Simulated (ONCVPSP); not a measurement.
# Pseudopotential generation for phosphorus: ONCV, PBE

Do these settings give a usable potential? It is generated, then checked for transferability, scattering, ghosts and hardness.

Program: ONCVPSP 4.0.1.1 (patched build). Reference atom: PBE, scalar-relativistic, spherical and spin-unpolarised. All values are calculated.

### 1 Starting point

Typed settings, in words:

```json
{
  "element": "phosphorus (P, Z = 15)",
  "type": "optimised norm-conserving Vanderbilt (ONCV)",
  "frozen core": "[Ne]",
  "valence charge": "5",
  "reference configuration": "3s2 3p3",
  "partial waves": "3s: rc 1.30 bohr, ncon 5, nbas 10, qcut 5.3 1/bohr, 3 projectors, debl 3.7 Ha; 3p: rc 1.60 bohr, ncon 4, nbas 7, qcut 4.2 1/bohr, 2 projectors, debl 3 Ha; d scattering state at 0.35 Ha: rc 1.55 bohr, ncon 4, nbas 7, qcut 7.2 1/bohr, 1 projector",
  "local potential": "polynomial inside 1.15 bohr (lpopt 3, dvloc0 -1 Ha)",
  "core correction": "polynomial model core, fcfact 0.2"
}
```

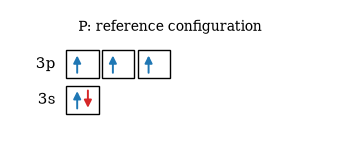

The outer shells as boxes. The arrows follow Hund's rule for the drawing; the calculation itself is spin-unpolarised.

The nodes and maxima of the atom's own shells, from an earlier all-electron run, set the scale for the radii.

All-electron outer shells of the reference configuration (PBE, scalar-relativistic, ld1.x):

```
shell  level (eV)  outermost node (bohr)  outermost maximum (bohr)
   2s     -173.99                   0.14                      0.42
   2p     -124.49                      –                      0.36
   3s      -13.97                   0.65                      1.58
   3p       -5.51                   0.64                      1.83
```

### 2 Generating the potential

File P.dat:

```
# ATOM AND REFERENCE CONFIGURATION
# atsym  z   nc   nv     iexc    psfile
  P 15.00    3    2        4      upf
#
#   n    l    f
    1    0    2.00
    2    0    2.00
    2    1    6.00
    3    0    2.00
    3    1    3.00
#
# PSEUDOPOTENTIAL AND OPTIMIZATION
# lmax
    2
#
#   l,   rc,      ep,       ncon, nbas, qcut
    0    1.30    0.00    5   10    5.30
    1    1.60    0.00    4    7    4.20
    2    1.55    0.35    4    7    7.20
#
# LOCAL POTENTIAL
# lloc, lpopt,  rc(5),   dvloc0
    4    3    1.15   -1.00
#
# VANDERBILT-KLEINMAN-BYLANDER PROJECTORs
# l, nproj, debl
    0    3    3.70
    1    2    3.00
    2    1    2.50
#
# MODEL CORE CHARGE
# icmod, fcfact, rcfact
    1    0.20    0.00
#
# LOG DERIVATIVE ANALYSIS
# epsh1, epsh2, depsh
   -2.00    5.00    0.02
#
# OUTPUT GRID
# rlmax, drl
    6.00    0.01
#
# TEST CONFIGURATIONS
# ncnf
    4
# nvcnf
#   n    l    f
    2
    3    0    2.00
    3    1    2.00
#
    2
    3    0    2.00
    3    1    1.00
#
    2
    3    0    2.00
    3    1    0.00
#
    2
    3    0    2.00
    3    1    2.50
#
```

Run with:

```sh
oncvpsp.x < P.dat > P.out
```

Output in P.out (without the consistency checks and plot data):

```text
ONCVPSP  (Optimized Norm-Conservinng Vanderbilt PSeudopotential)
scalar-relativistic version 4.0.1.1, modified

#   n    l    f        energy (Ha)
    1    0    2.00    -7.6591891E+01
    2    0    2.00    -6.3940627E+00
    2    1    6.00    -4.5750485E+00
    3    0    2.00    -5.1336413E-01
    3    1    3.00    -2.0237180E-01

Reference configufation results
  iterations    26
  all-electron total energy (Ha)   -3.41902143D+02

Begin loop to  construct optimized pseudo wave functions
and semi-local pseudopoentials for all angular momenta

   Wellstate for l =  0  n =  5
     eigenvalue =   3.1866
     asymptotic potential =   3.6866
     half-point radius =  2.9539

   Wellstate for l =  0  n =  6
     eigenvalue =   6.8866
     asymptotic potential =   7.3866
     half-point radius =  2.7412

Calculating optimized projector #   1

 for l=   0

    Fraction of norm inside rc  0.202351
    Optimizing pswf for qcut=   5.29 a_B^-1,  ecut=  13.99 Ha
    Residual kinetic energy error=  1.90D-03 Ha

    Energy error per electron        Cutoff
         Ha          eV             Ha
         0.01000     0.27211        6.68
         0.00100     0.02721       52.14
         0.00010     0.00272      164.06
         0.00001     0.00027      184.83

Calculating optimized projector #   2

 for l=   0

    Fraction of norm inside rc  0.090971
    Optimizing pswf for qcut=   5.29 a_B^-1,  ecut=  13.99 Ha
    Residual kinetic energy error=  2.13D-02 Ha

    Energy error per electron        Cutoff
         Ha          eV             Ha
         0.01000     0.27211       16.80
         0.00100     0.02721       49.76
         0.00010     0.00272      204.36
         0.00001     0.00027      231.38

Calculating optimized projector #   3

 for l=   0

    Fraction of norm inside rc  0.058810
    Optimizing pswf for qcut=   5.29 a_B^-1,  ecut=  13.99 Ha
    Residual kinetic energy error=  1.49D-01 Ha

    Energy error per electron        Cutoff
         Ha          eV             Ha
         0.01000     0.27211       21.57
         0.00100     0.02721       51.12
         0.00010     0.00272      239.81
         0.00001     0.00027      281.23

   Wellstate for l =  1  n =  5
     eigenvalue =   2.7976
     asymptotic potential =   3.2976
     half-point radius =  3.3465

Calculating optimized projector #   1

 for l=   1

    Fraction of norm inside rc  0.233419
    Optimizing pswf for qcut=   4.21 a_B^-1,  ecut=   8.87 Ha
    Residual kinetic energy error=  2.82D-04 Ha

    Energy error per electron        Cutoff
         Ha          eV             Ha
         0.01000     0.27211        2.97
         0.00100     0.02721        4.44
         0.00010     0.00272       12.08
         0.00001     0.00027       40.52

Calculating optimized projector #   2

 for l=   1

    Fraction of norm inside rc  0.116664
    Optimizing pswf for qcut=   4.21 a_B^-1,  ecut=   8.87 Ha
    Residual kinetic energy error=  3.73D-03 Ha

    Energy error per electron        Cutoff
         Ha          eV             Ha
         0.01000     0.27211        6.09
         0.00100     0.02721       23.61
         0.00010     0.00272       74.15
         0.00001     0.00027       86.70

   Wellstate for l =  2  n =  3
     eigenvalue =   0.3500
     asymptotic potential =   0.8500
     half-point radius =  3.5438

Calculating optimized projector #   1

 for l=   2

    Fraction of norm inside rc  0.193957
    Optimizing pswf for qcut=   7.20 a_B^-1,  ecut=  25.90 Ha
    Residual kinetic energy error=  8.76D-05 Ha

    Energy error per electron        Cutoff
         Ha          eV             Ha
         0.01000     0.27211       13.03
         0.00100     0.02721       19.78
         0.00010     0.00272       25.80
         0.00001     0.00027       63.92

Construct Vanderbilt / Kleinmman-Bylander projectors

B matrix Hermiticity error, ll=   0
   1   2   -1.9859E-04
   1   3    3.7157E-04
   2   3    1.8138E-04

  Orthonormal projector coefficients -9.8956E+01 -1.1380E+01  5.0932E+00

B matrix Hermiticity error, ll=   1
   1   2   -1.2915E-04

  Orthonormal projector coefficients  4.9424E+00  8.2240E-01

Model core correction analysis
  based on d2Exc/dn_idn_j

d2excae - all-electron derivatives

   -1.784688D-02   -1.015861D-02
   -1.094829D-02   -6.320372D-03

d2excps - pseudofunction derivatives with no core correction

   -2.038001D-02   -1.176355D-02
   -1.249089D-02   -7.218988D-03

rms 2nd derivative error    1.744969E-03

Polynomial model core charge

d2excps - pseudofunction derivatives with core correction

   -1.861631D-02   -1.075034D-02
   -1.154054D-02   -6.685426D-03

rms 2nd derivative error    5.971135E-04

Pseudoatom total energy   -6.439791

Diagnostic tests using Vanderbilt-Kleinman-Bylander pseudopotentials
  1 or more projectors used as specified by nproj input data

   l    rcore       rmatch      e in        delta e   norm test  slope test

   0   1.3064977   1.3461658  -0.5133641  -0.0000095   1.0000057   1.0000492
run_diag: lschvkbbe ERROR   2   1   0  60  3.18663587E+00  2.81797228E+00
   0   1.3064977   1.3461658   3.1866359  -0.3686636   0.1920342   0.2673407
run_diag: lschvkbbe ERROR   3   2   0  60  6.88663586E+00  6.14797228E+00
   0   1.3064977   1.3461658   6.8866359  -0.7386636   0.6486459   0.4420407

   1   1.6011794   1.6497947  -0.2023718   0.0000010   1.0000223   1.0000085
   1   1.6011794   1.6497947   2.7976282   0.0000019   1.0002133   1.0002133

   2   1.5539967   1.6011794   0.3500000   0.0000106   1.0000026   1.0000026

 Testing for bound ghosts
   n   l    E NL Schr. Eq   E Basis Diag.   E Cutoff

       0                       -7.559635    325.61  WARNING - GHOST(-)
   1   0       -0.513374       -0.484655    325.61

   2   1       -0.202371       -0.178211     85.94

 Testing for highly-localized positive-energy ghosts
       l    <radius>/rc     E Basis Diag.   E Cutoff

       0        0.989247      129.639335    325.61  WARNING - GHOST(+)

Test configuration 0

   n   l     f        eae           eps        diff
   1   0  2.0000  -76.59189075
   2   0  2.0000   -6.39406272
   2   1  6.0000   -4.57504848
   3   0  2.0000   -0.51336413   -0.51337361   -9.47D-06
   3   1  3.0000   -0.20237180   -0.20237075    1.05D-06

    Total energies and differences
      AE_ref= -3.41902143D+02  AE_tst= -3.41902143D+02  dif=  0.00D+00
      PS_ref= -6.43979092D+00  PS_tst= -6.43979092D+00  dif=  1.07D-14
      PSP excitation error= -1.07D-14

Test configuration 1

   n   l     f        eae           eps        diff
   1   0  2.0000  -76.99054902
   2   0  2.0000   -6.78485345
   2   1  6.0000   -4.96658816
   3   0  2.0000   -0.85579034   -0.85560269    1.88D-04
   3   1  2.0000   -0.52239719   -0.52224042    1.57D-04

    Total energies and differences
      AE_ref= -3.41902143D+02  AE_tst= -3.41544589D+02  dif=  3.58D-01
      PS_ref= -6.43979092D+00  PS_tst= -6.08227077D+00  dif=  3.58D-01
      PSP excitation error=  3.36D-05

Test configuration 2

   n   l     f        eae           eps        diff
   1   0  2.0000  -77.48150135
   2   0  2.0000   -7.25895834
   2   1  6.0000   -5.44219278
   3   0  2.0000   -1.24787342   -1.24701479    8.59D-04
   3   1  1.0000   -0.89209700   -0.89131252    7.84D-04

    Total energies and differences
      AE_ref= -3.41902143D+02  AE_tst= -3.40840950D+02  dif=  1.06D+00
      PS_ref= -6.43979092D+00  PS_tst= -5.37900828D+00  dif=  1.06D+00
      PSP excitation error=  4.11D-04

Test configuration 3

   n   l     f        eae           eps        diff
   1   0  2.0000  -78.05541584
   2   0  2.0000   -7.80532563
   2   1  6.0000   -5.99094681
   3   0  2.0000   -1.67625132   -1.67378305    2.47D-03

    Total energies and differences
      AE_ref= -3.41902143D+02  AE_tst= -3.39748055D+02  dif=  2.15D+00
      PS_ref= -6.43979092D+00  PS_tst= -4.28751620D+00  dif=  2.15D+00
      PSP excitation error=  1.81D-03

Test configuration 4

   n   l     f        eae           eps        diff
   1   0  2.0000  -76.77876559
   2   0  2.0000   -6.57800579
   2   1  6.0000   -4.75928111
   3   0  2.0000   -0.67726367   -0.67721204    5.16D-05
   3   1  2.5000   -0.35518017   -0.35513771    4.25D-05

    Total energies and differences
      AE_ref= -3.41902143D+02  AE_tst= -3.41763421D+02  dif=  1.39D-01
      PS_ref= -6.43979092D+00  PS_tst= -6.30106938D+00  dif=  1.39D-01
      PSP excitation error=  1.76D-07
```

It took 5.2 s on 1 thread of Neoverse-N1, shared host.

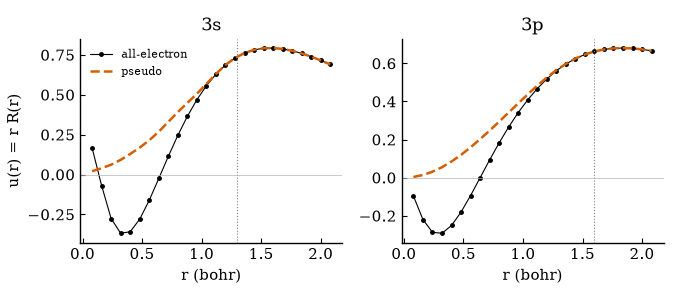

All-electron and pseudo partial waves (3s, 3p), with the matching radii dotted. The curves join 26 sampled radii.

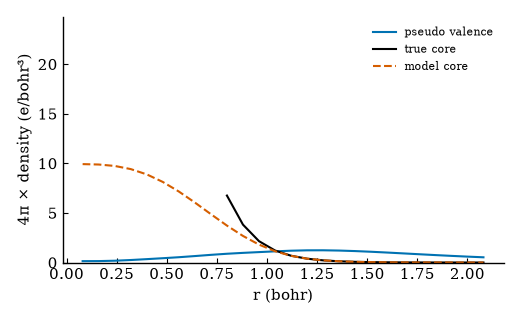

Valence density, true core and model core. The true core is left out near the nucleus, where the program caps it.

### 3 The configuration tests of the same run

Energies count from the reference configuration 3s2 3p3; the error is all-electron less pseudo.

| valence configuration | charge | ΔE all-electron (eV) | error AE − PS (meV) |
| --- | --- | --- | --- |
| 3s2 3p2 | +1 | 9.730 | +0.9 |
| 3s2 3p1 | +2 | 28.877 | +11 |
| 3s2 3p0 | +3 | 58.616 | +49 |
| 3s2 3p2.5 | +0.5 | 3.775 | 0.0 |

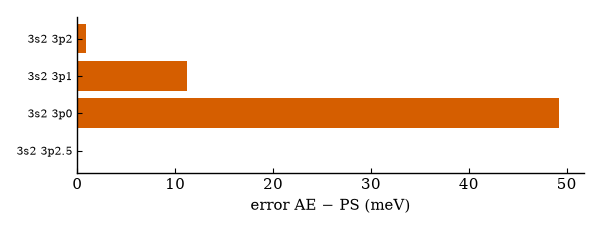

Error of the potential in each test configuration.

### 4 Does it scatter like the atom?

Taken from the files of the generation run. The phase is arctan(r·R′/R) of the radial function R, unwrapped, with energies in Ha. A pole is an energy at which the radial function vanishes at the test radius. The pseudo phase is shifted by a multiple of π to meet the all-electron one at the reference energy. Levels narrower than the energy grid can be missing from the poles. The last column is the largest difference on the grid between −0.5 and +0.5 Ha.

| channel | radius (bohr) | reference (Ha) | poles AE | poles PS | window around the reference with phases within 0.05 rad (Ha) | largest difference near zero (rad) |
| --- | --- | --- | --- | --- | --- | --- |
| s | 1.32 | -0.51 | 4.89 | 4.89 | the whole range | 0.000 |
| p | 1.62 | -0.20 | 2.55 | 2.55 | below 4.9 | 0.000 |
| d | 1.57 | 0.35 | 2.81 | 2.88 | below 4.2 | 0.001 |

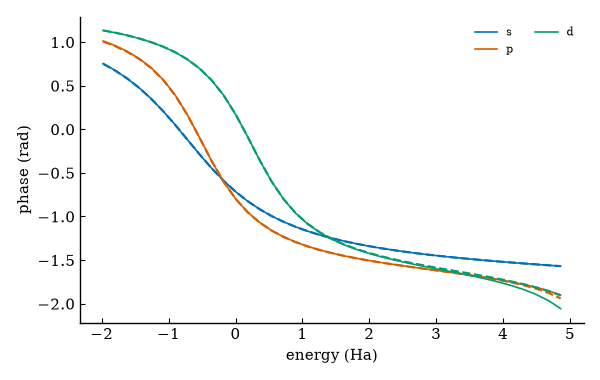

Phases by channel: all-electron solid, pseudo dashed.

### 5 Plane-wave cutoff and ghosts

Read off the output, the cutoffs (Ha) at which the residual kinetic energy of the hardest occupied pseudo-wave falls to 1 and 0.1 mHa per electron: 52 Ha and 164 Ha.

The program's own ghost test: GHOST(-) flagged for s at -205.7 eV; GHOST(+) flagged for s at 3527.7 eV.

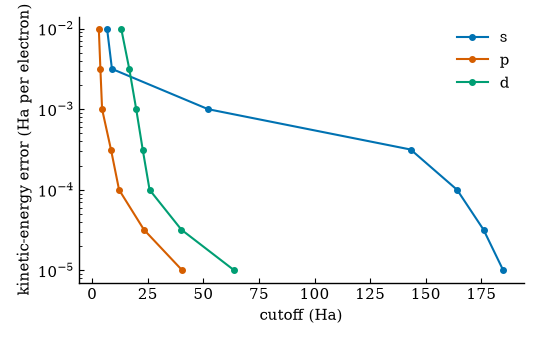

Convergence profile of the first projector's wave in each channel.

### 6 Summary of results

```
                                                quantity                 value
  cutoffs for 1 and 0.1 mHa per electron, occupied waves      52 Ha and 164 Ha
                                            bound ghosts       s at -205.71 eV
                                          GHOST(+) flags          s at 3528 eV
                            largest test error (AE − PS)  +49 meV, for 3s2 3p0
largest phase difference near zero energy, channels read             0.001 rad
 rms error of d²Exc/dn², without and with the model core     1.74 and 0.60 mHa
```

**Reading.** A bound ghost (s) makes it unfit for use: electrons can fall into a state that the atom doesn't have. The worst unpolarised test, 3s2 3p0, is off by 49 meV on 58.6 eV; by total energies transferability rates as fair. That test lies far up in energy; among those under 40 eV, nearer to bonding, the largest error is 11 meV. It counts as hard, with 52 Ha needed at the looser tolerance. The tighter tolerance needs 164 Ha, and converged work needs a cutoff nearer that. At the looser tolerance the 3s wave is the slowest; 3p needs 4 Ha. Near zero energy the phases of the channels with partial waves agree within 0.001 rad. The program also flags highly localised states, GHOST(+) (s). These are tests on the free atom; a crystal test is still owed.
